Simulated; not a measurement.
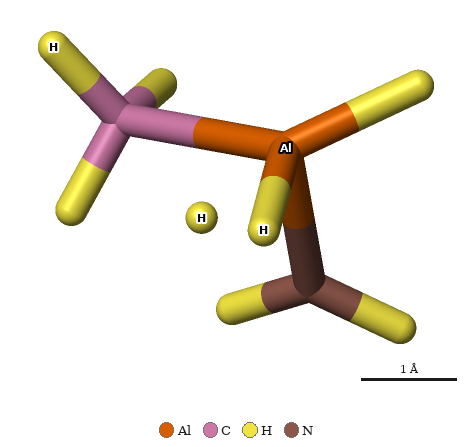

The input geometry (stick view, seen at a tilt). Sticks mark near contacts. Bond lengths as drawn: Al–C 2.32 Å, Al–H 1.56 Å, Al–N 2.22 Å, C–H 1.11 Å and H–N 1.06 Å.

**Geometry relaxation of CH8AlN (part 1 of 2)**

CH8AlN, computed with RKS r2SCAN/6-31G*.

The input holds or restrains some coordinates. It belongs to a series of runs on one base structure; here: pulled along the bonds that form and break, towards end A.

Input
```yaml
crystal:
  periodic: [false, false, false]
  atoms:
    - { symbol: Al, position_ang: [0.0, 0.0, 0.0] }
    - { symbol: C, position_ang: [0.0, 0.0, 2.32] }
    - { symbol: H, position_ang: [-0.9996, -0.3092, 2.6905] }
    - { symbol: H, position_ang: [0.7676, -0.7111, 2.6905] }
    - { symbol: H, position_ang: [0.232, 1.0203, 2.6905] }
    - { symbol: H, position_ang: [1.351, 0.0, -0.78] }
    - { symbol: H, position_ang: [-1.351, 0.0, -0.78] }
    - { symbol: "N", position_ang: [-0.2843, -2.0875, 0.7] }
    - { symbol: H, position_ang: [-0.6995, -2.8131, 0.0484] }
    - { symbol: H, position_ang: [-0.0048, -2.3586, 1.6859] }
    - { symbol: H, position_ang: [-0.181, -1.3289, 1.8561] }
basis:
  gaussian: { orbitals: "6-31G*" }
hamiltonian:
  xc: r2scan
relax:
  f_tol: 0.15
  max_steps: 25
  restrain:
    - { distance: [0, 7], at: 3.12, k: 30.0 }
    - { distance: [10, 1], at: 2.31, k: 30.0 }
    - { distance: [0, 1], at: 1.97, k: 30.0 }
    - { distance: [10, 7], at: 1.06, k: 30.0 }
```

Run as:
```bash
dft run input.yaml --threads 1 --pin off --max-ram 2048MiB --backend cpu --events-out ev --progress --plain --runs-dir out
```

What the program printed
```
The last accepted step is kept in [file] (removed where the run ends without a failure and the disk answers)
Engine: dft, aarch64-unknown-linux-gnu
Functional definition: r2SCAN
  parameter k0 = 0.174
  parameter k1 = 0.065
  parameter a1 = 4.9479
  exchange = r2scan_x(k0 = k0, k1 = k1, a1 = a1)
  correlation = r2scan_c
919 factors; their error is unknown
mean field evaluation 1: about -9237.2205 eV, gradient 6.5e1 eV
mean field evaluation 2: about -9209.2500 eV, gradient 1.1e2 eV
mean field evaluation 4: about -9246.3405 eV, gradient 1.0e1 eV
mean field evaluation 8: about -9246.5743 eV, gradient 2.1e-1 eV
mean field evaluation 16: about -9246.5743 eV, gradient 1.0e-5 eV
mean field -9246.57434616 eV, -339.8053396681 hartree, gradient 1.0e-5 eV, S^2 0.000000; 0 other end points of the search recorded, 0 dependent functions left out
the calculation of the forces begins
reference -9246.57435912 eV, -339.8053401443 hartree; 17, 17 occupied and 48, 48 virtual orbitals, 919 factors
relax step   1: F+E_penalty+E_count = -9246.57434616 eV  Δ(F+E_penalty+E_count) = +0.000e0 eV  max|allowed force component| = 3.233e0 eV/Å  E_restraint = 27.49184700 eV  max|allowed force component, restraints' pulls added| = 2.823e1 eV/Å  Δτ_max = 0.0000 Å  (26 SCF iters, accepted)
  distance Al 0 - N 7 = 2.2200 Å
  distance H 10 - C 1 = 1.4191 Å
  distance Al 0 - C 1 = 2.3200 Å
  distance H 10 - N 7 = 1.3866 Å
these checks for a lower state are left out or cut short: starts, cluster_reference, orbital_swaps, neighbouring_geometries, increment
919 factors; their error is unknown
mean field -9246.42245288 eV, -339.7997576929 hartree, gradient 8.9e-6 eV, S^2 0.000000; 0 other end points of the search recorded, 0 dependent functions left out
[... from here on the field's lines of each further geometry are left out, up to the last ...]
relax step   2: F+E_penalty+E_count = -9246.42245288 eV  Δ(F+E_penalty+E_count) = +1.519e-1 eV  max|allowed force component| = 5.638e0 eV/Å  E_restraint = 12.93397456 eV  max|allowed force component, restraints' pulls added| = 1.802e1 eV/Å  Δτ_max = 0.1997 Å  (33 SCF iters, accepted)
relax step   3: F+E_penalty+E_count = -9246.86720536 eV  Δ(F+E_penalty+E_count) = -4.448e-1 eV  max|allowed force component| = 6.495e0 eV/Å  E_restraint = 4.59321504 eV  max|allowed force component, restraints' pulls added| = 8.517e0 eV/Å  Δτ_max = 0.1948 Å  (33 SCF iters, accepted)
relax step   4: F+E_penalty+E_count = -9248.19232334 eV  Δ(F+E_penalty+E_count) = -1.325e0 eV  max|allowed force component| = 4.230e0 eV/Å  E_restraint = 0.93788745 eV  max|allowed force component, restraints' pulls added| = 4.584e0 eV/Å  Δτ_max = 0.1948 Å  (27 SCF iters, accepted)
relax step   5: F+E_penalty+E_count = -9249.44319800 eV  Δ(F+E_penalty+E_count) = -1.251e0 eV  max|allowed force component| = 4.764e0 eV/Å  E_restraint = 0.06318581 eV  max|allowed force component, restraints' pulls added| = 4.025e0 eV/Å  Δτ_max = 0.1948 Å  (27 SCF iters, accepted)
relax step   6: F+E_penalty+E_count = -9250.40375982 eV  Δ(F+E_penalty+E_count) = -9.606e-1 eV  max|allowed force component| = 3.949e0 eV/Å  E_restraint = 0.03618085 eV  max|allowed force component, restraints' pulls added| = 3.599e0 eV/Å  Δτ_max = 0.1965 Å  (28 SCF iters, accepted)
relax step   7: F+E_penalty+E_count = -9250.72850612 eV  Δ(F+E_penalty+E_count) = -3.247e-1 eV  max|allowed force component| = 2.365e0 eV/Å  E_restraint = 0.03279119 eV  max|allowed force component, restraints' pulls added| = 1.781e0 eV/Å  Δτ_max = 0.1924 Å  (26 SCF iters, accepted)
relax step   8: F+E_penalty+E_count = -9250.90854828 eV  Δ(F+E_penalty+E_count) = -1.800e-1 eV  max|allowed force component| = 1.317e0 eV/Å  E_restraint = 0.02081878 eV  max|allowed force component, restraints' pulls added| = 3.916e-1 eV/Å  Δτ_max = 0.2000 Å  (27 SCF iters, accepted)
relax step   9: F+E_penalty+E_count = -9250.95318124 eV  Δ(F+E_penalty+E_count) = -4.463e-2 eV  max|allowed force component| = 1.081e0 eV/Å  E_restraint = 0.01715998 eV  max|allowed force component, restraints' pulls added| = 1.244e-1 eV/Å  Δτ_max = 0.2000 Å  (26 SCF iters, accepted)
relax step  10: F+E_penalty+E_count = -9250.93236852 eV  Δ(F+E_penalty+E_count) = +2.081e-2 eV  max|allowed force component| = 1.068e0 eV/Å  E_restraint = 0.02022316 eV  max|allowed force component, restraints' pulls added| = 9.286e-1 eV/Å  Δτ_max = 0.1953 Å  (26 SCF iters, rejected (line search))
relax step  11: F+E_penalty+E_count = -9250.96182285 eV  Δ(F+E_penalty+E_count) = -8.642e-3 eV  max|allowed force component| = 9.150e-1 eV/Å  E_restraint = 0.01463880 eV  max|allowed force component, restraints' pulls added| = 2.734e-1 eV/Å  Δτ_max = 0.0933 Å  (26 SCF iters, accepted)
relax step  12: F+E_penalty+E_count = -9250.97646335 eV  Δ(F+E_penalty+E_count) = -1.464e-2 eV  max|allowed force component| = 9.716e-1 eV/Å  E_restraint = 0.01693445 eV  max|allowed force component, restraints' pulls added| = 9.417e-2 eV/Å  Δτ_max = 0.1000 Å  (27 SCF iters, accepted)
relax step  13: F+E_penalty+E_count = -9250.97392802 eV  Δ(F+E_penalty+E_count) = +2.535e-3 eV  max|allowed force component| = 9.275e-1 eV/Å  E_restraint = 0.01492551 eV  max|allowed force component, restraints' pulls added| = 5.187e-1 eV/Å  Δτ_max = 0.1455 Å  (26 SCF iters, rejected (line search))
the calculation of the forces begins
reference -9250.98055288 eV, -339.9672647783 hartree; 17, 17 occupied and 48, 48 virtual orbitals, 919 factors
relax step  14: F+E_penalty+E_count = -9250.98053977 eV  Δ(F+E_penalty+E_count) = -4.076e-3 eV  max|allowed force component| = 9.745e-1 eV/Å  E_restraint = 0.01687398 eV  max|allowed force component, restraints' pulls added| = 1.097e-1 eV/Å  Δτ_max = 0.0714 Å  (26 SCF iters, accepted)
  distance Al 0 - N 7 = 3.0975 Å
  distance H 10 - C 1 = 2.3227 Å
  distance Al 0 - C 1 = 1.9716 Å
  distance H 10 - N 7 = 1.0387 Å
919 factors; their error is unknown
mean field evaluation 128: about -9250.9805 eV, gradient 3.8e-6 eV
```

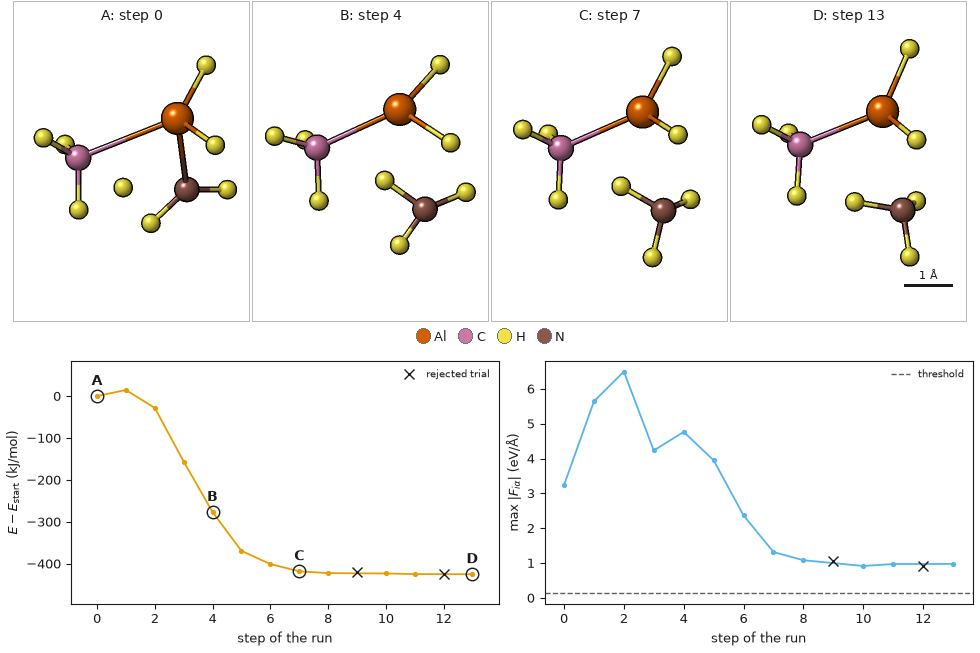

Frames of the restrained relaxation (ball-and-stick view, seen at a tilt) above the curves, on which the letters mark them (the first geometry is step 0 here and step 1 in the log).

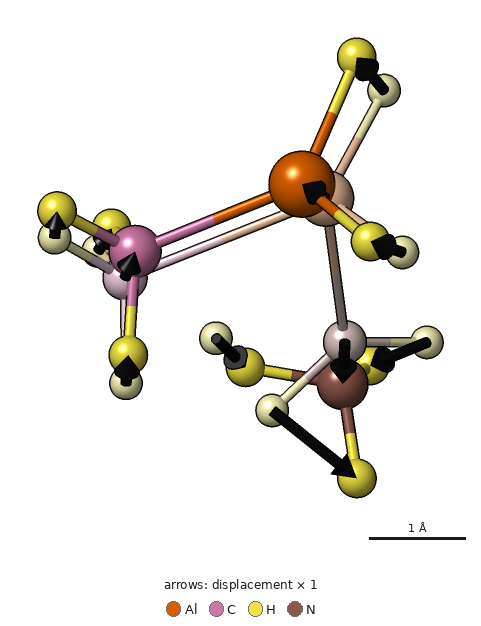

Start (faint) and end (solid) with the displacements as black arrows, at true length (ball-and-stick view, seen at a tilt). The two geometries are laid on each other by the best rigid fit. H10 moves most after the best rigid fit: 1.14 Å. By element the largest moves are H 1.14 Å, N 0.58 Å, Al 0.39 Å, C 0.35 Å. Among the contacts that change: Al1–N8 2.220 → 3.097 Å, Al1–C2 2.320 → 1.972 Å, N8–H11 1.387 → 1.039 Å, N8–H10 1.060 → 1.019 Å. New bonds form: N8–H11 (1.39 → 1.04 Å). Bonds break: Al1–N8 (2.22 → 3.10 Å). Among the angles that change: H9–N8–H10 120.0° → 108.1°, H3–C2–H5 109.4° → 105.4°, Al1–C2–H3 109.5° → 112.9°. After 13 geometry steps the energy has fallen by 425.1 kJ/mol. The largest force component goes from 3.2 to 0.97 eV/Å. The line search rejected the trial steps at points 9, 12 (counted from 0) and went back. (Atoms are counted from 1 in the order of the input.)

```
mean field -9250.98053977 eV, -339.9672642967 hartree, gradient 1.1e-5 eV, S^2 0.000000; 1 other end points of the search recorded, 0 dependent functions left out
the calculation of the forces begins
reference -9250.98055288 eV, -339.9672647783 hartree; 17, 17 occupied and 48, 48 virtual orbitals, 919 factors
Total energy: -9250.98055288 eV, -339.9672647783 hartree
Atom 0 at     0.118244     0.355492     0.126400 Å, force    -0.075212    -0.610438     0.144524 eV/Å
Atom 1 at    -0.038837     0.253310     2.089093 Å, force     0.055561     0.374425     0.102343 eV/Å
Atom 2 at    -1.027395    -0.092224     2.422121 Å, force     0.000380    -0.005092    -0.001633 eV/Å
Atom 3 at     0.731582    -0.391983     2.533850 Å, force    -0.006313     0.010616    -0.000884 eV/Å
Atom 4 at     0.099813     1.240527     2.558011 Å, force    -0.001734    -0.002793    -0.005388 eV/Å
Atom 5 at     1.564982     0.405219    -0.551479 Å, force    -0.003495    -0.014170    -0.002503 eV/Å
Atom 6 at    -1.176719     0.647169    -0.764768 Å, force     0.002567    -0.009769    -0.002860 eV/Å
Atom 7 at    -0.305355    -2.599516     0.952737 Å, force     0.016028     0.974487     0.449903 eV/Å
Atom 8 at    -1.149639    -3.148390     0.803408 Å, force     0.054177     0.024009     0.019596 eV/Å
Atom 9 at     0.459556    -3.242561     1.152599 Å, force    -0.080058     0.041774    -0.049146 eV/Å
Atom 10 at    -0.445832    -2.015143     1.799928 Å, force     0.038097    -0.783049    -0.653951 eV/Å
Dipole moment:    -0.111500    -0.480194     0.446956 e Å
```

Trajectory as extended XYZ (Å, eV, eV/Å), 14 frames, from step=1 to step=14
```
11
Properties=species:S:1:pos:R:3:forces:R:3 step=1 energy=-9246.57435
Al    0.0000    0.0000    0.0000   -0.1303  -3.0779   2.2945
C     0.0000    0.0000    2.3200   -0.4766  -0.0778  -1.2279
H    -0.9996   -0.3092    2.6905    0.1916   0.7029   0.4513
H     0.7676   -0.7111    2.6905    0.4199   0.6374   0.7770
H     0.2320    1.0203    2.6905    0.0871  -0.6493  -0.0082
H     1.3510    0.0000   -0.7800    0.5413   0.5463  -0.0686
H    -1.3510    0.0000   -0.7800   -0.5195   0.6219  -0.0845
N    -0.2843   -2.0875    0.7000    1.2549   1.7035   0.0590
H    -0.6995   -2.8131    0.0484   -0.0333   0.6641   2.3035
H    -0.0048   -2.3586    1.6859    0.7478  -3.2331  -1.8283
H    -0.1810   -1.3289    1.8561   -2.0829   2.1619  -2.6678
```

Run time: a run of the r2SCAN/6-31G* relaxation behind this (11 atoms in its input) took 60 s (wall time) on one thread of Arm Neoverse V1, with a peak memory of 0.15 GiB. The host was shared with other jobs. The program was a development build.
